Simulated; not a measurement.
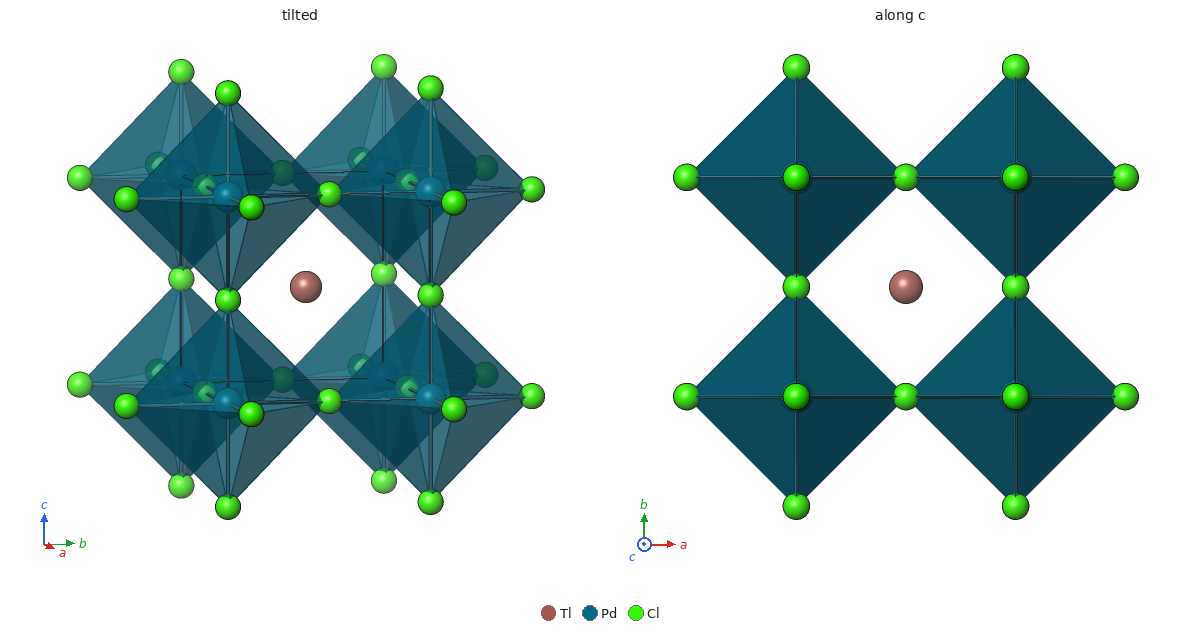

We look at a polyhedral model of the crystal slightly off an axis and along the c axis. The box is the conventional unit cell; atoms on or close to its faces, edges and corners are drawn wherever they repeat. Some neighbours outside the box are added.

TlPdCl3, cubic perovskite, space group Pm-3m (No. 221), a = 4.976 Å, b = 4.976 Å, c = 4.976 Å, α = 90.00°, β = 90.00°, γ = 90.00°. Its origin is a structure type filled with these elements by a generator (whether the compound takes this form wasn't checked). Earlier steps of the study may have refined or changed the cell and positions. It was run through an electronic-structure code as a DFT input.

This one geometry was computed with an electronic-structure code (DFT, plane waves, PAW) at four levels of theory: PBE, r2SCAN, PBE with spin-orbit coupling and LDA.

Which level gives the highest pressure at this volume, and what does that say about its equilibrium volume?

Highest: PBE (0.0 GPa) and PBE with spin-orbit coupling (-0.1 GPa), which points to the largest equilibrium volume. Lowest, with the smallest volume: LDA (-5.6 GPa). Levels within 0.5 GPa of each other can't be told apart.

How does the band gap change with the level of theory?

All levels give a metal.

Collect the results in a table.

| level | cutoff (eV) | k-mesh of the run's cell | gap (eV) | pressure (GPa) |
| --- | --- | --- | --- | --- |
| PBE | 420 | 8×8×8 | metal | 0.0 |
| r2SCAN | 500 | 8×8×8 | metal | -1.6 |
| PBE with spin-orbit coupling | 420 | 8×8×8 | metal | -0.1 |
| LDA | 420 | 8×8×8 | metal | -5.6 |

Gaps are taken on the k-mesh, the band path or extra points of each run.

Timing: 4 timed runs behind this (inputs of 5 atoms) needed 35 to 64 s of wall time each, on one thread of Intel Xeon 6975P-C (Granite Rapids). Of these: LDA single point, 37 s; r2SCAN single point, 49 s; PBE single point with spin-orbit coupling, 64 s. Launch command: `dft run input.yaml --threads 1 --pin off --max-ram 2048MiB --backend cpu --events-out ev --progress --plain --runs-dir out`. This isn't a like-for-like benchmark. The hosts were shared, so the times are rough. The program was a development build.
